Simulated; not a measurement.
Geometry relaxation, with input and output: C4H13AlSi (part 1 of 3)

System: C4H13AlSi, SMILES C[CH2][Al]([CH3])[SiH2]C.
Method: RKS B3LYP/6-31G.

It belongs to a series of runs on one base structure; here: end point B relaxed. Figures and captions count atoms from 1; the log counts them from 0 in places.

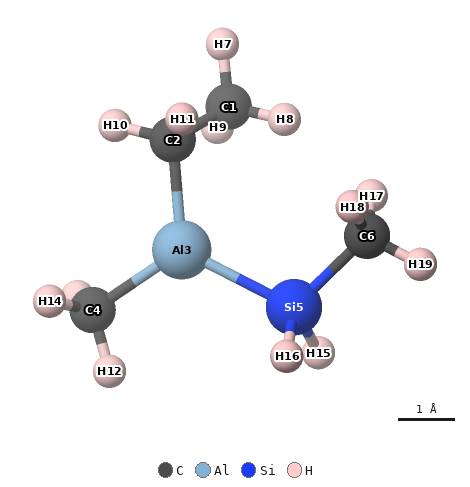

The starting structure (ball-and-stick view, seen at a tilt; atoms are numbered from 1 in the order of the input). Sticks mark near contacts. Bond lengths as drawn: Al–C 2.00 to 2.03 Å, Al–Si 2.33 Å, C–C 1.47 Å, C–H 0.99 to 1.19 Å, C–Si 1.88 Å and H–Si 1.45 to 1.49 Å.

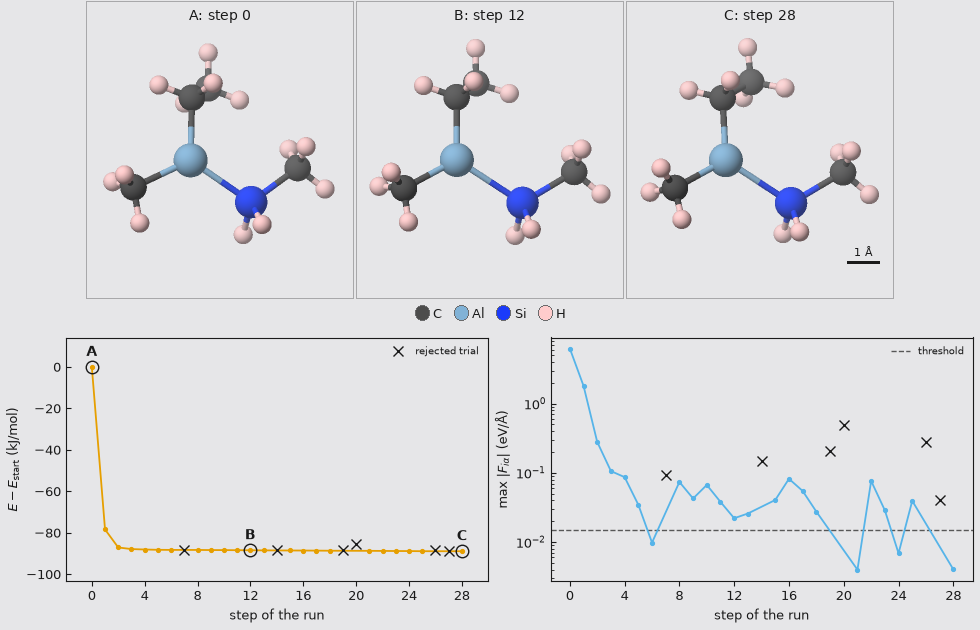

Frames of the relaxation (ball-and-stick view, seen at a tilt) above the curves, on which the letters mark them (the first geometry is step 0 here and step 1 in the log).

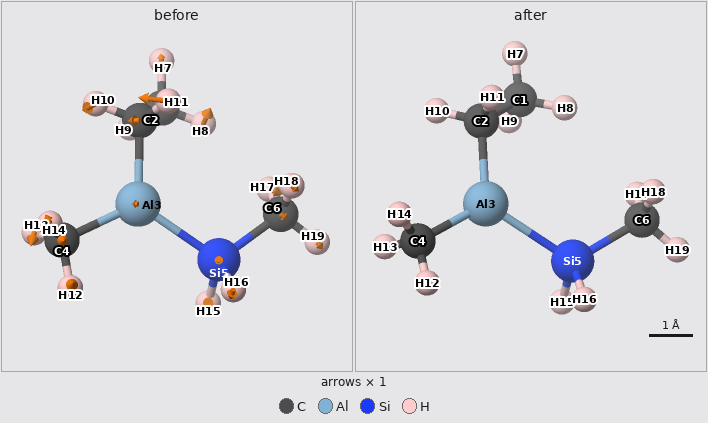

Before (left) and after (right) the relaxation, at one scale (ball-and-stick view, seen at a tilt). The orange arrows give the displacements, at true length. Over 28 geometry steps the energy falls by 88.9 kJ/mol. The largest force component goes from 6.2 to 0.004 eV/Å. The line search rejected the trial steps at points 7, 14, 19, 20, 26, 27 (counted from 0) and went back. The atom that moves furthest after the best rigid fit is H11 (0.72 Å). Largest moves by element: H 0.72 Å, C 0.34 Å, Si 0.20 Å, Al 0.16 Å. Among the contacts that change: Al3–Si5 2.330 → 2.490 Å, C4–H13 0.988 → 1.101 Å, C1–H9 1.190 → 1.098 Å, C1–C2 1.470 → 1.545 Å. Among the angles that change: H13–C4–H14 115.6° → 106.7°, Al3–Si5–C6 110.4° → 117.1°, Al3–C4–H12 106.5° → 113.1°. (Atoms are counted from 1 in the order of the input.)

The input and output of the run follow.

**The input**
```yaml
crystal:
  periodic: [false, false, false]
  atoms:
    - { symbol: C, position_ang: [-0.0137, 0.2758, -2.3262] }
    - { symbol: C, position_ang: [1.1091, 0.1493, -1.3861] }
    - { symbol: Al, position_ang: [0.521, -0.7191, 0.3112] }
    - { symbol: C, position_ang: [0.75361, 0.32345, 2.03507] }
    - { symbol: Si, position_ang: [-0.57152, -2.77662, 0.29559] }
    - { symbol: C, position_ang: [-0.74191, -3.41479, -1.46548] }
    - { symbol: H, position_ang: [0.3165, 0.7935, -3.276] }
    - { symbol: H, position_ang: [-0.4693, -0.6505, -2.5864] }
    - { symbol: H, position_ang: [-0.8328, 0.9907, -1.8429] }
    - { symbol: H, position_ang: [1.5529, 1.1464, -1.1273] }
    - { symbol: H, position_ang: [1.8794, -0.4806, -1.8425] }
    - { symbol: H, position_ang: [0.35242, -0.34651, 2.87879] }
    - { symbol: H, position_ang: [0.27953, 1.18883, 1.98727] }
    - { symbol: H, position_ang: [1.8604, 0.38535, 2.20287] }
    - { symbol: H, position_ang: [-1.92687, -2.62651, 0.88806] }
    - { symbol: H, position_ang: [0.14251, -3.7563, 1.08682] }
    - { symbol: H, position_ang: [-1.25227, -2.63941, -2.10221] }
    - { symbol: H, position_ang: [0.25945, -3.64069, -1.8614] }
    - { symbol: H, position_ang: [-1.33662, -4.34161, -1.44791] }
basis:
  gaussian: { orbitals: "6-31G" }
hamiltonian:
  xc: b3lyp
relax:
  f_tol: 0.015
  max_steps: 40
```

Launched with:
```bash
dft run input.yaml --threads 1 --pin off --max-ram 2048MiB --backend cpu --events-out ev --progress --plain --runs-dir out
```

**The program's output**
```
The last accepted step is kept in [file] (removed where the run ends without a failure and the disk answers)
Engine: dft, aarch64-unknown-linux-gnu
Functional definition: B3LYP
  parameter a0 = 0.2
  parameter ax = 0.72
  parameter ac = 0.81
  exchange = (1 - a0 - ax)*slater_x + ax*b88_x + a0*exact_x
  correlation = (1 - ac)*vwn_rpa_c + ac*lyp_c
1282 factors; integrals over basis functions are off by at most 1.8e-4 eV
mean field evaluation 1: about -18818.0849 eV, gradient 7.7e1 eV
mean field evaluation 2: about -18807.1017 eV, gradient 9.5e1 eV
mean field evaluation 4: about -18832.6818 eV, gradient 4.1e0 eV
mean field evaluation 8: about -18832.7169 eV, gradient 3.9e-2 eV
mean field -18832.71686270 eV, -692.0895794301 hartree, gradient 5.3e-5 eV, S^2 0.000000; 0 other end points of the search recorded, 0 dependent functions left out
the calculation of the forces begins
reference -18832.71716863 eV, -692.0895906728 hartree; 32, 32 occupied and 56, 56 virtual orbitals, 1282 factors
relax step   1: F+E_penalty+E_count = -18832.71686270 eV  Δ(F+E_penalty+E_count) = +0.000e0 eV  max|allowed force component| = 6.245e0 eV/Å  Δτ_max = 0.0000 Å  (24 SCF iters, accepted)
these checks for a lower state are left out or cut short: starts, cluster_reference, orbital_swaps, neighbouring_geometries, increment
1282 factors; integrals over basis functions are off by at most 1.7e-4 eV
mean field evaluation 16: about -18833.4023 eV, gradient 5.7e0 eV
mean field -18833.52915727 eV, -692.1194307052 hartree, gradient 1.3e-5 eV, S^2 0.000000; 0 other end points of the search recorded, 0 dependent functions left out
[... from here on the field's lines of each further geometry are left out, up to the last ...]
relax step   2: F+E_penalty+E_count = -18833.52915727 eV  Δ(F+E_penalty+E_count) = -8.123e-1 eV  max|allowed force component| = 1.805e0 eV/Å  Δτ_max = 0.1944 Å  (27 SCF iters, accepted)
relax step   3: F+E_penalty+E_count = -18833.61908971 eV  Δ(F+E_penalty+E_count) = -8.993e-2 eV  max|allowed force component| = 2.790e-1 eV/Å  Δτ_max = 0.0859 Å  (24 SCF iters, accepted)
relax step   4: F+E_penalty+E_count = -18833.62709909 eV  Δ(F+E_penalty+E_count) = -8.009e-3 eV  max|allowed force component| = 1.058e-1 eV/Å  Δτ_max = 0.0659 Å  (23 SCF iters, accepted)
relax step   5: F+E_penalty+E_count = -18833.62928057 eV  Δ(F+E_penalty+E_count) = -2.181e-3 eV  max|allowed force component| = 8.658e-2 eV/Å  Δτ_max = 0.1506 Å  (23 SCF iters, accepted)
relax step   6: F+E_penalty+E_count = -18833.63081079 eV  Δ(F+E_penalty+E_count) = -1.530e-3 eV  max|allowed force component| = 3.457e-2 eV/Å  Δτ_max = 0.0351 Å  (24 SCF iters, accepted)
relax step   7: F+E_penalty+E_count = -18833.63131828 eV  Δ(F+E_penalty+E_count) = -5.075e-4 eV  max|allowed force component| = 9.798e-3 eV/Å  Δτ_max = 0.0277 Å  (24 SCF iters, accepted)
relax step   8: F+E_penalty+E_count = -18833.63117608 eV  Δ(F+E_penalty+E_count) = +1.422e-4 eV  max|allowed force component| = 9.309e-2 eV/Å  Δτ_max = 0.0896 Å  (24 SCF iters, rejected (line search))
relax step   9: F+E_penalty+E_count = -18833.63149465 eV  Δ(F+E_penalty+E_count) = -1.764e-4 eV  max|allowed force component| = 7.373e-2 eV/Å  Δτ_max = 0.0446 Å  (24 SCF iters, accepted)
relax step  10: F+E_penalty+E_count = -18833.63206141 eV  Δ(F+E_penalty+E_count) = -5.668e-4 eV  max|allowed force component| = 4.256e-2 eV/Å  Δτ_max = 0.0421 Å  (23 SCF iters, accepted)
relax step  11: F+E_penalty+E_count = -18833.63222659 eV  Δ(F+E_penalty+E_count) = -1.652e-4 eV  max|allowed force component| = 6.677e-2 eV/Å  Δτ_max = 0.0729 Å  (23 SCF iters, accepted)
relax step  12: F+E_penalty+E_count = -18833.63277042 eV  Δ(F+E_penalty+E_count) = -5.438e-4 eV  max|allowed force component| = 3.796e-2 eV/Å  Δτ_max = 0.0161 Å  (22 SCF iters, accepted)
relax step  13: F+E_penalty+E_count = -18833.63309410 eV  Δ(F+E_penalty+E_count) = -3.237e-4 eV  max|allowed force component| = 2.205e-2 eV/Å  Δτ_max = 0.0221 Å  (24 SCF iters, accepted)
relax step  14: F+E_penalty+E_count = -18833.63366366 eV  Δ(F+E_penalty+E_count) = -5.696e-4 eV  max|allowed force component| = 2.581e-2 eV/Å  Δτ_max = 0.0497 Å  (22 SCF iters, accepted)
relax step  15: F+E_penalty+E_count = -18833.63302002 eV  Δ(F+E_penalty+E_count) = +6.436e-4 eV  max|allowed force component| = 1.459e-1 eV/Å  Δτ_max = 0.1253 Å  (22 SCF iters, rejected (line search))
relax step  16: F+E_penalty+E_count = -18833.63422190 eV  Δ(F+E_penalty+E_count) = -5.582e-4 eV  max|allowed force component| = 4.049e-2 eV/Å  Δτ_max = 0.0611 Å  (22 SCF iters, accepted)
relax step  17: F+E_penalty+E_count = -18833.63440690 eV  Δ(F+E_penalty+E_count) = -1.850e-4 eV  max|allowed force component| = 8.189e-2 eV/Å  Δτ_max = 0.0673 Å  (22 SCF iters, accepted)
relax step  18: F+E_penalty+E_count = -18833.63486641 eV  Δ(F+E_penalty+E_count) = -4.595e-4 eV  max|allowed force component| = 5.464e-2 eV/Å  Δτ_max = 0.0090 Å  (21 SCF iters, accepted)
relax step  19: F+E_penalty+E_count = -18833.63539321 eV  Δ(F+E_penalty+E_count) = -5.268e-4 eV  max|allowed force component| = 2.744e-2 eV/Å  Δτ_max = 0.0442 Å  (24 SCF iters, accepted)
relax step  20: F+E_penalty+E_count = -18833.63389696 eV  Δ(F+E_penalty+E_count) = +1.496e-3 eV  max|allowed force component| = 2.035e-1 eV/Å  Δτ_max = 0.1822 Å  (25 SCF iters, rejected (line search))
relax step  21: F+E_penalty+E_count = -18833.60052254 eV  Δ(F+E_penalty+E_count) = +3.487e-2 eV  max|allowed force component| = 4.975e-1 eV/Å  Δτ_max = 0.0911 Å  (23 SCF iters, rejected (line search))
relax step  22: F+E_penalty+E_count = -18833.63596429 eV  Δ(F+E_penalty+E_count) = -5.711e-4 eV  max|allowed force component| = 3.985e-3 eV/Å  Δτ_max = 0.0441 Å  (23 SCF iters, accepted)
relax step  23: F+E_penalty+E_count = -18833.63636281 eV  Δ(F+E_penalty+E_count) = -3.985e-4 eV  max|allowed force component| = 7.635e-2 eV/Å  Δτ_max = 0.0973 Å  (22 SCF iters, accepted)
relax step  24: F+E_penalty+E_count = -18833.63685354 eV  Δ(F+E_penalty+E_count) = -4.907e-4 eV  max|allowed force component| = 2.872e-2 eV/Å  Δτ_max = 0.0038 Å  (19 SCF iters, accepted)
relax step  25: F+E_penalty+E_count = -18833.63712488 eV  Δ(F+E_penalty+E_count) = -2.713e-4 eV  max|allowed force component| = 6.869e-3 eV/Å  Δτ_max = 0.0215 Å  (23 SCF iters, accepted)
relax step  26: F+E_penalty+E_count = -18833.63779597 eV  Δ(F+E_penalty+E_count) = -6.711e-4 eV  max|allowed force component| = 3.933e-2 eV/Å  Δτ_max = 0.0762 Å  (22 SCF iters, accepted)
relax step  27: F+E_penalty+E_count = -18833.63050157 eV  Δ(F+E_penalty+E_count) = +7.294e-3 eV  max|allowed force component| = 2.803e-1 eV/Å  Δτ_max = 0.1749 Å  (25 SCF iters, rejected (line search))
relax step  28: F+E_penalty+E_count = -18833.63723307 eV  Δ(F+E_penalty+E_count) = +5.629e-4 eV  max|allowed force component| = 4.032e-2 eV/Å  Δτ_max = 0.0130 Å  (21 SCF iters, rejected (line search))
the calculation of the forces begins
reference -18833.63825346 eV, -692.1234399160 hartree; 32, 32 occupied and 56, 56 virtual orbitals, 1282 factors
relax step  29: F+E_penalty+E_count = -18833.63794928 eV  Δ(F+E_penalty+E_count) = -1.533e-4 eV  max|allowed force component| = 4.020e-3 eV/Å  Δτ_max = 0.0063 Å  (21 SCF iters, accepted)
1282 factors; integrals over basis functions are off by at most 1.7e-4 eV
mean field -18833.63794928 eV, -692.1234287379 hartree, gradient 7.1e-6 eV, S^2 0.000000; 1 other end points of the search recorded, 0 dependent functions left out
the calculation of the forces begins
reference -18833.63825346 eV, -692.1234399160 hartree; 32, 32 occupied and 56, 56 virtual orbitals, 1282 factors
Total energy: -18833.63825346 eV, -692.1234399160 hartree
Atom 0 at     0.081686     0.275071    -2.518750 Å, force     0.000802     0.003446     0.001363 eV/Å
Atom 1 at     0.990288     0.453669    -1.281999 Å, force    -0.001612    -0.002309    -0.001848 eV/Å
Atom 2 at     0.491864    -0.571077     0.362532 Å, force    -0.004020     0.001378     0.003242 eV/Å
Atom 3 at     1.009977     0.170971     2.133591 Å, force     0.003068     0.000210     0.000322 eV/Å
Atom 4 at    -0.753036    -2.725088     0.258281 Å, force     0.000574    -0.001960    -0.001345 eV/Å
Atom 5 at    -0.874093    -3.592680    -1.468147 Å, force    -0.000378    -0.000071    -0.000035 eV/Å
Atom 6 at     0.438549     0.862493    -3.375826 Å, force     0.000762    -0.001033    -0.000952 eV/Å
Atom 7 at     0.036421    -0.773124    -2.838164 Å, force     0.001383    -0.002048    -0.000972 eV/Å
Atom 8 at    -0.947729     0.597227    -2.314929 Å, force    -0.000346    -0.001892    -0.000167 eV/Å
Atom 9 at     1.052897     1.518847    -1.008133 Å, force    -0.001125     0.000355     0.000949 eV/Å
Atom 10 at     2.024382     0.165537    -1.542403 Å, force     0.001587     0.002880    -0.000172 eV/Å
Atom 11 at     0.913980    -0.555544     2.948021 Å, force     0.000788    -0.002872    -0.000128 eV/Å
Atom 12 at     0.374805     1.034660     2.382175 Å, force    -0.001841    -0.000027    -0.000399 eV/Å
Atom 13 at     2.046626     0.535264     2.117852 Å, force     0.001265     0.001272    -0.000200 eV/Å
Atom 14 at    -2.166064    -2.521385     0.770633 Å, force     0.000182     0.002726    -0.000276 eV/Å
Atom 15 at    -0.142644    -3.714809     1.230366 Å, force    -0.000171     0.000260     0.000598 eV/Å
Atom 16 at    -1.390866    -2.950444    -2.188583 Å, force    -0.000553     0.000126     0.000144 eV/Å
Atom 17 at     0.123086    -3.815722    -1.862122 Å, force    -0.000169    -0.000424    -0.000157 eV/Å
Atom 18 at    -1.428299    -4.533176    -1.383125 Å, force    -0.000196    -0.000018     0.000033 eV/Å
Dipole moment:     0.134938     0.176410    -0.110828 e Å
```

**Trajectory as extended XYZ (Å, eV, eV/Å), 29 frames, from step=1 to step=29**
```
19
Properties=species:S:1:pos:R:3:forces:R:3 step=1 energy=-18832.71686
C    -0.0137    0.2758   -2.3262   -2.0386   3.4607  -0.7825
C     1.1091    0.1493   -1.3861    1.6299  -0.0789   1.6347
Al    0.5210   -0.7191    0.3112    0.7109   1.6670   0.6445
C     0.7536    0.3235    2.0351    2.3974  -6.2449   0.7311
Si   -0.5715   -2.7766    0.2956   -0.6081   0.0683  -0.1037
C    -0.7419   -3.4148   -1.4655   -0.5141  -0.0701  -0.8666
H     0.3165    0.7935   -3.2760   -0.5382  -0.4501   0.6037
H    -0.4693   -0.6505   -2.5864   -0.5559  -0.8449  -0.3039
H    -0.8328    0.9907   -1.8429    1.1851  -1.3981  -1.1852
H     1.5529    1.1464   -1.1273   -0.1220  -0.7051  -0.3028
H     1.8794   -0.4806   -1.8425    0.4598   0.0963  -0.0049
H     0.3524   -0.3465    2.8788    0.3939   1.1429  -0.9375
H     0.2795    1.1888    1.9873   -2.0185   4.4454   0.0837
H     1.8604    0.3854    2.2029   -0.7559   0.4630  -0.0162
H    -1.9269   -2.6265    0.8881   -0.4124  -0.0411   0.2374
H     0.1425   -3.7563    1.0868    0.4972  -0.8779   0.7066
H    -1.2523   -2.6394   -2.1022    0.4746  -0.8903   0.3842
H     0.2595   -3.6407   -1.8614   -0.2769   0.0662  -0.1861
H    -1.3366   -4.3416   -1.4479    0.0918   0.1914  -0.3364
19
Properties=species:S:1:pos:R:3:forces:R:3 step=2 energy=-18833.52916
C    -0.0117    0.3695   -2.3560   -1.0529   1.1655  -0.4085
C     1.1325    0.1696   -1.3759    0.5395   0.1846   0.6152
Al    0.5530   -0.6428    0.3639    0.0693   0.2559   0.0891
C     0.7918    0.3425    2.0981    0.5120  -1.8048   0.2493
Si   -0.5796   -2.8181    0.2764   -0.1761   0.1145   0.0211
C    -0.7853   -3.5356   -1.4874   -0.0880   0.0101  -0.5634
H     0.2965    0.8713   -3.2960    0.0630  -0.1975   0.2440
H    -0.4964   -0.5592   -2.6422   -0.0772  -0.3791  -0.0764
H    -0.8291    1.0299   -1.9449    0.6264  -0.4871  -0.1727
H     1.6118    1.1358   -1.1357   -0.0513  -0.0844  -0.1257
H     1.9212   -0.4475   -1.8316    0.0018  -0.0535  -0.0243
H     0.3895   -0.2498    2.9506    0.0540   0.3511  -0.4091
H     0.3130    1.2940    2.0716   -0.3300   1.0609   0.0555
H     1.8739    0.4504    2.2959   -0.2007   0.2784  -0.0730
H    -1.9459   -2.6906    0.8975   -0.1608  -0.0094   0.0661
H     0.1174   -3.8360    1.1130    0.1951  -0.2827   0.2427
H    -1.3131   -2.8202   -2.1399    0.1035  -0.1488   0.1457
H     0.1963   -3.7296   -1.9395   -0.0621  -0.0002   0.0283
H    -1.3538   -4.4728   -1.4967    0.0345   0.0264   0.0959
19
Properties=species:S:1:pos:R:3:forces:R:3 step=3 energy=-18833.61909
C    -0.0105    0.4402   -2.3669   -0.2107   0.0035  -0.2790
C     1.1408    0.2274   -1.3660    0.1306  -0.0601   0.1462
Al    0.5398   -0.6355    0.3436    0.0413   0.0889   0.0920
C     0.8033    0.3124    2.0775   -0.0281  -0.1841   0.0194
Si   -0.6037   -2.8563    0.2969    0.0084   0.1036  -0.0066
C    -0.7953   -3.5854   -1.4808   -0.0154  -0.1043  -0.1594
H     0.3279    0.9135   -3.2999    0.0499  -0.0191   0.0267
H    -0.4938   -0.5051   -2.6491    0.0588  -0.0062   0.0194
H    -0.7989    1.0870   -1.9631   -0.0158   0.0605   0.0690
H     1.6351    1.1871   -1.1500   -0.0534  -0.0309   0.0615
H     1.9169   -0.4061   -1.8247   -0.0169  -0.0216  -0.0431
H     0.3559   -0.2369    2.9143   -0.0069   0.0336   0.0107
H     0.3638    1.3181    2.0560    0.0102   0.0372  -0.0264
H     1.8747    0.4286    2.2949    0.0204   0.0461  -0.0230
H    -1.9844   -2.7493    0.9176    0.0211   0.0062  -0.0234
H     0.1089   -3.8838    1.1537    0.0241   0.0314  -0.0085
H    -1.3478   -2.8983   -2.1313   -0.0136   0.0164   0.0451
H     0.1850   -3.7588   -1.9410   -0.0214  -0.0012   0.0570
H    -1.3360   -4.5380   -1.4603    0.0174   0.0001   0.0223
```

Cost: the B3LYP/6-31G relaxation behind this (19 atoms in its input) took 6.3 min of wall time on one thread of Arm Neoverse N1, with a peak memory of 0.24 GiB. The host was shared, and the program was a development build.
